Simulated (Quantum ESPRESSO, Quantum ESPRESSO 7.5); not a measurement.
# WSi2N4, 1 layer against a metal electrode: a series in the charge of the slab

What law, if any, do the results for WSi2N4, 1 layer against a metal electrode follow against the charge of the slab?

Main program and level: Quantum ESPRESSO 7.5; plane-wave DFT, PBE, GBRV ultrasoft pseudopotentials (geometry by pw.x at PBE-D3(BJ), GBRV ultrasoft).

### Step 1. Starting point

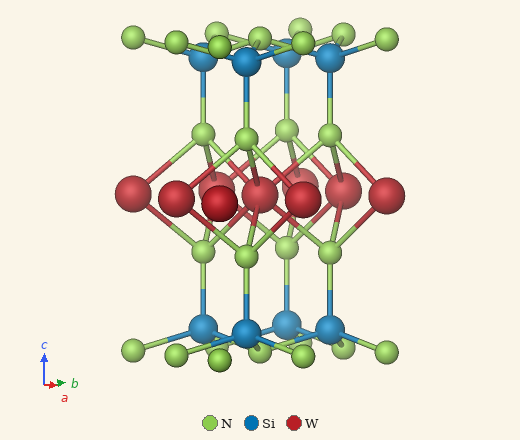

The cell as given, from the side, with the c axis up (nitrogen green, silicon blue, tungsten red). 2×2×1 cells are drawn. Bonds to atoms that aren't drawn are left out. Some periodic images of atoms are drawn too.

The cell holds 7 atoms: 4 N, 2 Si and 1 W. Its edges and angles: a = 2.920 Å, b = 2.920 Å, c = 23.101 Å, α = 90.0°, β = 90.0°, γ = 120.0°. It derives from WSi2N4. Vacuum lies along c.

Set-up: The slab is relaxed neutral under PBE-D3(BJ), then held. ESM with bc3: vacuum below and a metal electrode about 6 Å above the top atoms. Fermi-Dirac smearing of 0.004 Ry and a dense mesh. Charges are set per cell from the starting area.

Members 2, 3, 4.5, 6, 7 and 8 took the same steps and show in the table alone.

### Step 2. Variable-cell relaxation of the reference

What the set-up leaves free in this member is relaxed.

File ref.relax.in:

```
&control
  prefix = 'ref.relax'
  outdir = './out'
  pseudo_dir = './pseudo'
  nstep = 80
  forc_conv_thr = 0.0004
  calculation = 'vc-relax'
  etot_conv_thr = 1e-06
/
&system
  ibrav = 0
  nat = 7
  ntyp = 3
  ecutwfc = 50
  ecutrho = 250
  vdw_corr = 'grimme-d3'
  dftd3_version = 4
  occupations = 'smearing'
  smearing = 'fd'
  degauss = 0.004
/
&electrons
  conv_thr = 1e-09
  mixing_beta = 0.4
  electron_maxstep = 120
  mixing_mode = 'plain'
/
&ions
/
&cell
  cell_dofree = '2Dxy'
  press_conv_thr = 0.3
/
ATOMIC_SPECIES
  N   14.0070  n_pbe_v1.2.uspp.F.UPF
  Si  28.0850  si_pbe_v1.uspp.F.UPF
  W   183.8400  w_pbe_v1.2.uspp.F.UPF
CELL_PARAMETERS angstrom
  2.92000000000000 0.00000000000000 0.00000000000000
  -1.46000000000000 2.52879417905056 0.00000000000000
  0.00000000000000 0.00000000000000 23.10102208348185
ATOMIC_POSITIONS crystal
  N   0.000000000000 0.000000000000 0.346305023695
  Si  0.333333333300 0.666666666700 0.366625868355
  N   0.333333333300 0.666666666700 0.442380092288
  W   0.000000000000 0.000000000000 0.500000000000
  N   0.333333333300 0.666666666700 0.557619907712
  Si  0.333333333300 0.666666666700 0.633374131645
  N   0.000000000000 0.000000000000 0.653694976305
K_POINTS automatic
  12 12 1 0 0 0
```

On the command line:

```
OMP_NUM_THREADS=1 mpirun -n 4 pw.x -nk 4 -in ref.relax.in > ref.relax.out
```

Output:

```text
Program PWSCF v.7.5 starts
[citation notice left out]

     Parallel version (MPI & OpenMP), running on       4 processor cores
     Number of MPI processes:                 4
     Threads/MPI process:                     1

     MPI processes distributed on     1 nodes
[...]
Current dimensions of program PWSCF are:
     Max number of different atomic species (ntypx) = 10
     Max number of k-points (npk) =  40000
     Max angular momentum in pseudopotentials (lmaxx) =  4
     Message from routine setup:
     using ibrav=0 with symmetry is DISCOURAGED, use correct ibrav instead

     K-points division:     npool     =       4
     Subspace diagonalization in iterative solution of the eigenvalue problem:
     a serial algorithm will be used

     G-vector sticks info
     --------------------
     sticks:   dense  smooth     PW     G-vecs:    dense   smooth      PW
     Sum         517     421    121                76707    55073    9241

     Using Slab Decomposition

     bravais-lattice index     =            0
     lattice parameter (alat)  =       5.5180  a.u.
     unit-cell volume          =    1151.1294 (a.u.)^3
     number of atoms/cell      =            7
     number of atomic types    =            3
     number of electrons       =        42.00
     number of Kohn-Sham states=           25
     kinetic-energy cutoff     =      50.0000  Ry
     charge density cutoff     =     250.0000  Ry
     scf convergence threshold =      1.0E-09
     mixing beta               =       0.4000
     number of iterations used =            8  plain     mixing
     energy convergence thresh.=      1.0E-06
     force convergence thresh. =      4.0E-04
     press convergence thresh. =      3.0E-01
     Exchange-correlation= SLA  PW   PBE  PBE
                           (   1   4   3   4   0   0   0)
     nstep                     =           80

     celldm(1)=   5.518000  celldm(2)=   0.000000  celldm(3)=   0.000000
     celldm(4)=   0.000000  celldm(5)=   0.000000  celldm(6)=   0.000000

     crystal axes: (cart. coord. in units of alat)
               a(1) = (   1.000000   0.000000   0.000000 )
               a(2) = (  -0.500000   0.866025   0.000000 )
               a(3) = (   0.000000   0.000000   7.911309 )

     reciprocal axes: (cart. coord. in units 2 pi/alat)
               b(1) = (  1.000000  0.577350 -0.000000 )
               b(2) = (  0.000000  1.154701  0.000000 )
               b(3) = (  0.000000 -0.000000  0.126401 )

     PseudoPot. # 1 for N  read from file:
     ./pseudo/n_pbe_v1.2.uspp.F.UPF
     Pseudo is Ultrasoft + core correction, Zval =  5.0
     Generated by new atomic code, or converted to UPF format
     Using radial grid of  729 points,  4 beta functions with:
                l(1) =   0
                l(2) =   0
                l(3) =   1
                l(4) =   1
     Q(r) pseudized with  8 coefficients,  rinner =    0.900   0.900   0.900

     PseudoPot. # 2 for Si read from file:
     ./pseudo/si_pbe_v1.uspp.F.UPF
     Pseudo is Ultrasoft + core correction, Zval =  4.0
     Generated by new atomic code, or converted to UPF format
     Using radial grid of  899 points,  6 beta functions with:
                l(1) =   0
                l(2) =   0
                l(3) =   1
                l(4) =   1
                l(5) =   2
                l(6) =   2
     Q(r) pseudized with  8 coefficients,  rinner =    0.900   0.900   0.900
                                                       0.900   0.900

     PseudoPot. # 3 for W  read from file:
     ./pseudo/w_pbe_v1.2.uspp.F.UPF
     Pseudo is Ultrasoft + core correction, Zval = 14.0
     Generated by new atomic code, or converted to UPF format
     Using radial grid of  923 points,  8 beta functions with:
                l(1) =   0
                l(2) =   0
                l(3) =   0
                l(4) =   1
                l(5) =   1
                l(6) =   2
                l(7) =   2
                l(8) =   3
     Q(r) pseudized with  6 coefficients,  rinner =    1.350   1.350   1.350
                                                       1.350   1.350   1.350
                                                       1.350

     atomic species   valence    mass     pseudopotential
     N                 5.00    14.00700     N ( 1.00)
     Si                4.00    28.08500     Si( 1.00)
     W                14.00   183.84000     W ( 1.00)

     12 Sym. Ops. (no inversion) found

   Cartesian axes

     site n.     atom                  positions (alat units)
         1        N      tau(   1) = (   0.0000000   0.0000000   2.7397260  )
         2        Si     tau(   2) = (  -0.0000000   0.5773503   2.9004905  )
         3        N      tau(   3) = (  -0.0000000   0.5773503   3.4998056  )
         4        W      tau(   4) = (   0.0000000   0.0000000   3.9556545  )
         5        N      tau(   5) = (  -0.0000000   0.5773503   4.4115034  )
         6        Si     tau(   6) = (  -0.0000000   0.5773503   5.0108184  )
         7        N      tau(   7) = (   0.0000000   0.0000000   5.1715829  )

     --------------------------------------------
     DFT-D3 Dispersion Correction (3-body terms):
     --------------------------------------------
       Reference C6 values for interpolation:

         atom   Coordination number   C6
         N          0.000            50.54
         N          0.994            44.25
         N          2.014            39.35
         N          2.990            31.16
         Si         0.000           635.71
         Si         0.951           540.53
         Si         1.944           466.25
         Si         2.941           443.01
         Si         3.868           299.55
         W          0.000          1628.72
         W          1.929          1086.81
         W         10.915           796.19

       Values used:

         atom   Coordination number  R0_AB[au]  C6      C8
         N          3.071            2.478     31.25    689.46
         Si         6.227            3.583    299.55  21425.58
         N          4.017            2.478     31.16    687.49
         W         11.823            3.766    796.19 128250.55
         N          4.017            2.478     31.16    687.49
         Si         6.227            3.583    299.55  21425.58
         N          3.071            2.478     31.25    689.46

         Molecular C6 ( Ry / a.u.^6 ) =      7143.60

     number of k points=    19  Fermi-Dirac smearing, width (Ry)=  0.0040
                       cart. coord. in units 2pi/alat
        k(    1) = (   0.0000000   0.0000000   0.0000000), wk =   0.0138889
[...]
ewald contribution        =    1156.16850592 Ry
     DFT-D3 Dispersion         =      -0.12779888 Ry

     convergence has been achieved in  11 iterations

     negative rho (up, down):  6.810E-02 0.000E+00

     Forces acting on atoms (cartesian axes, Ry/au):

     atom    1 type  1   force =     0.00000000    0.00000000    0.01037404
     atom    2 type  2   force =     0.00000000    0.00000000    0.00059793
     atom    3 type  1   force =    -0.00000000   -0.00000000   -0.00033450
     atom    4 type  3   force =     0.00000000    0.00000000    0.00000000
     atom    5 type  1   force =    -0.00000000   -0.00000000    0.00033450
     atom    6 type  2   force =     0.00000000    0.00000000   -0.00059793
     atom    7 type  1   force =    -0.00000000   -0.00000000   -0.01037404

     Total force =     0.014703     Total SCF correction =     0.000025

     Computing stress (Cartesian axis) and pressure

     negative rho (up, down):  6.810E-02 0.000E+00
          total   stress  (Ry/bohr**3)                   (kbar)     P=       -7.25
  -0.00000503   0.00000000  -0.00000000           -0.74        0.00       -0.00
  -0.00000000  -0.00000503  -0.00000000           -0.00       -0.74       -0.00
   0.00000000  -0.00000000  -0.00013786            0.00       -0.00      -20.28

     Energy error            =      2.8E-03 Ry
     Gradient error          =      1.0E-02 Ry/Bohr
     Cell gradient error     =      7.4E-01 kbar

     number of scf cycles    =   3
     number of bfgs steps    =   2

     enthalpy           old  =    -259.4931996004 Ry
     enthalpy           new  =    -259.4960185330 Ry

     CASE: enthalpy          _new < enthalpy          _old

     new trust radius        =       0.0097641998 bohr
     new conv_thr            =       0.0000000003 Ry

     new unit-cell volume =   1126.48634 a.u.^3 (   166.92805 Ang^3 )
     density =      2.94488 g/cm^3

CELL_PARAMETERS (angstrom)
   2.888575677  -0.000000000   0.000000000
  -1.444287838   2.501579917   0.000000000
   0.000000000   0.000000000  23.101022083

ATOMIC_POSITIONS (crystal)
N                0.0000000000        0.0000000000        0.3454227658
Si               0.3333333333        0.6666666667        0.3684910176
N                0.3333333333        0.6666666667        0.4447346338
W                0.0000000000        0.0000000000        0.5000000000
N                0.3333333333        0.6666666667        0.5552653662
Si               0.3333333333        0.6666666667        0.6315089824
N               -0.0000000000       -0.0000000000        0.6545772342

[...]
NEW-OLD atomic charge density approx. for the potential
     New effective cutoffs (rho, wfc):  255.40   51.07

     Check: negative core charge=   -0.000001

     negative rho (up, down):  6.810E-02 0.000E+00

     total cpu time spent up to now is       47.1 secs

     per-process dynamical memory:   109.9 Mb

[...]
!    total energy              =    -259.49619259 Ry
[...]
Total force =     0.011095     Total SCF correction =     0.000018
[...]
number of bfgs steps    =   3
[...]
new trust radius        =       0.0107406198 bohr
[...]
!    total energy              =    -259.49635372 Ry
[...]
Total force =     0.008799     Total SCF correction =     0.000011
[...]
number of bfgs steps    =   4
[...]
new trust radius        =       0.0161109297 bohr
[...]
!    total energy              =    -259.49654511 Ry
[...]
Total force =     0.006218     Total SCF correction =     0.000021
[...]
number of bfgs steps    =   5
[...]
new trust radius        =       0.0241663946 bohr
[...]
!    total energy              =    -259.49670878 Ry
[...]
Total force =     0.003566     Total SCF correction =     0.000026
[...]
number of bfgs steps    =   6
[...]
new trust radius        =       0.0085337432 bohr
[...]
!    total energy              =    -259.49673632 Ry
[...]
Total force =     0.002044     Total SCF correction =     0.000003
[...]
number of bfgs steps    =   7
[...]
new trust radius        =       0.0017229504 bohr
[...]
Self-consistent Calculation

     iteration #  1     ecut=    50.00 Ry     beta= 0.40
     Davidson diagonalization with overlap
     ethr =  1.00E-06,  avg # of iterations =  2.0

     Threshold (ethr) on eigenvalues was too large:
     Diagonalizing with lowered threshold

     Davidson diagonalization with overlap
     ethr =  3.39E-09,  avg # of iterations =  4.0

     negative rho (up, down):  6.807E-02 0.000E+00

     total cpu time spent up to now is      106.8 secs

     total energy              =    -259.49674153 Ry
     estimated scf accuracy    <       0.00000119 Ry

[...]
iteration #  7     ecut=    50.00 Ry     beta= 0.40
[...]
negative rho (up, down):  6.807E-02 0.000E+00

[...]
End of self-consistent calculation

          k = 0.0000 0.0000 0.0000 (  6879 PWs)   bands (ev):

   -71.8708 -36.1495 -35.7772 -35.7772 -16.6769 -16.5412 -14.3363 -12.6630
    -6.9254  -3.8988  -1.8670  -1.8670  -1.8393  -1.6113  -1.6113  -1.4664
    -1.4664  -0.2286  -0.1533  -0.1533   2.2937   5.4067   5.4067   6.0685
     6.0685

          k = 0.0000 0.0972 0.0000 (  6883 PWs)   bands (ev):

   -71.8666 -36.1380 -35.8396 -35.7908 -16.5589 -16.4302 -14.2191 -12.6503
    -6.7896  -3.9273  -2.3514  -2.1619  -1.8731  -1.8600  -1.7370  -1.6466
    -1.4443  -0.4547  -0.3031   0.0101   2.2098   5.1922   5.4062   5.8614
     6.2783

          k = 0.0000 0.1943 0.0000 (  6843 PWs)   bands (ev):

   -71.8550 -36.1064 -36.0072 -35.8278 -16.2149 -16.1054 -13.9004 -12.6206
    -6.4516  -4.0574  -3.4213  -3.3357  -2.6032  -2.0630  -2.0565  -1.3866
    -1.1419  -0.7389  -0.6709  -0.0508   1.8139   5.1081   5.4369   5.8313
     6.7899

          k = 0.0000 0.2915 0.0000 (  6867 PWs)   bands (ev):

   -71.8391 -36.2300 -36.0630 -35.8779 -15.6768 -15.5945 -13.4725 -12.5978
    -6.2208  -4.9807  -4.5951  -3.9403  -3.2222  -2.4469  -2.4006  -1.1030
    -1.0995  -1.0813  -0.6415  -0.2180   1.3096   5.1613   5.5919   5.9105
     7.2803

          k = 0.0000 0.3886 0.0000 (  6895 PWs)   bands (ev):

   -71.8233 -36.4458 -36.0192 -35.9275 -15.0105 -14.9591 -13.0722 -12.6173
    -6.7803  -6.3011  -5.0646  -4.0530  -3.6106  -2.7960  -2.7165  -1.4955
    -1.4793  -0.8250  -0.2872  -0.1637   1.1058   5.1226   5.6608   5.9550
     6.7517

          k = 0.0000 0.4858 0.0000 (  6882 PWs)   bands (ev):

   -71.8116 -36.5998 -35.9869 -35.9635 -14.3602 -14.3347 -12.8468 -12.7098
    -7.6295  -7.3009  -5.0519  -4.1136  -3.9388  -3.0309  -2.9317  -1.7823
    -1.7288  -0.5121  -0.2817   0.1480   1.1440   4.8922   5.2360   6.4336
     6.7032

[...]
the Fermi energy is     3.4531 ev

!    total energy              =    -259.49674164 Ry
     estimated scf accuracy    <          5.3E-12 Ry
     smearing contrib. (-TS)   =      -0.00000000 Ry
     internal energy E=F+TS    =    -259.49674164 Ry

     The total energy is F=E-TS. E is the sum of the following terms:
     one-electron contribution =   -2721.63966527 Ry
     hartree contribution      =    1369.59873187 Ry
     xc contribution           =     -72.09922513 Ry
     ewald contribution        =    1164.77162282 Ry
     DFT-D3 Dispersion         =      -0.12820593 Ry

     convergence has been achieved in   7 iterations

     negative rho (up, down):  6.807E-02 0.000E+00

     Forces acting on atoms (cartesian axes, Ry/au):

     atom    1 type  1   force =     0.00000000    0.00000000   -0.00042780
     atom    2 type  2   forc
```

It took 2.4 min on 4 MPI ranks of Intel Xeon 6975P-C (Granite Rapids), shared host; peak memory 1 GiB.

Relaxation path:

| step | energy less that of the first step (eV) | largest force (eV/Å) | volume (Å³) |
| --- | --- | --- | --- |
| 1 | 0.0000 | 1.7956 | 170.58 |
| 2 | -0.1433 | 0.8503 | 168.52 |
| 3 | -0.1816 | 0.2667 | 166.97 |
| 4 | -0.1840 | 0.1850 | 166.93 |
| 5 | -0.1862 | 0.1271 | 166.90 |
| 6 | -0.1888 | 0.0848 | 166.93 |
| 7 | -0.1910 | 0.0478 | 167.10 |
| 8 | -0.1914 | 0.0236 | 167.25 |
| 9 | -0.1915 | 0.0110 | 167.34 |
| 10 | -0.1915 | 0.0012 | 167.37 |
| 11 | -0.1892 | 0.0010 | 167.37 |

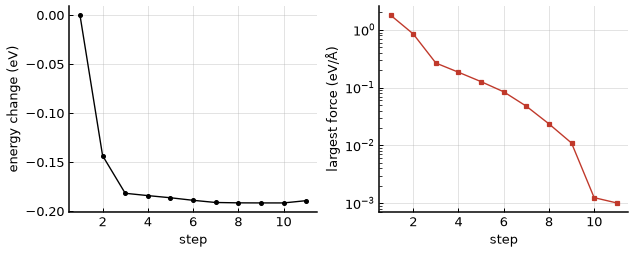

Energy and largest force along the relaxation.

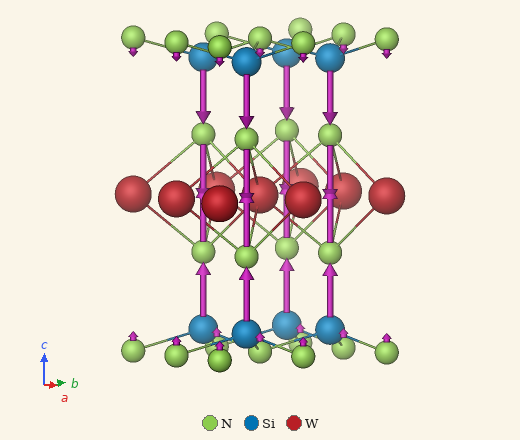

Displacements in the relaxation, exaggerated, measured against the changing cell; the longest in the cell stands for 0.06 Å. Bonds to atoms that aren't drawn are left out. 2×2×1 cells are drawn. Some periodic images of atoms are drawn too.

| cell as run | before | after | change |
| --- | --- | --- | --- |
| a (Å) | 2.920 | 2.892 | -0.9 % |
| b (Å) | 2.920 | 2.892 | -0.9 % |

The atoms that moved most (Å, along periodic axes as changes of fractional coordinates times the final cell, across vacuum about the mean position):

| atom | dx | dy | dz | length |
| --- | --- | --- | --- | --- |
| N5 | 0.000 | 0.000 | -0.064 | 0.064 |
| N3 | 0.000 | 0.000 | 0.064 | 0.064 |
| Si6 | 0.000 | 0.000 | -0.062 | 0.062 |
| Si2 | 0.000 | 0.000 | 0.062 | 0.062 |
| N1 | 0.000 | 0.000 | 0.011 | 0.011 |
| N7 | 0.000 | 0.000 | -0.011 | 0.011 |

 The last row is no step: it is a fresh SCF in the final cell with a new plane-wave basis, +2 meV from the row before.

Numbers from this step:

| Item | Value |
| --- | --- |
| free energy | -3530.6307 eV |
| Fermi energy | 3.530 eV |

(Part 1 of 3 ends here.)

[Logs are printed without paths, hosts, clocks, repeated set-up lines and the standing remarks that a program may print on its own settings, such as how far it seeks lower states.]

[Hosts, paths, dates, database ids (printed as entryN), source tags and the programs' standing remarks are cut or masked in the printed files.]

[Maps of the electrostatic potential energy from the unnamed code leave out the sawtooth potential of an applied field or a dipole correction, so their vacuum need not be flat; planar profiles and work functions include it.]
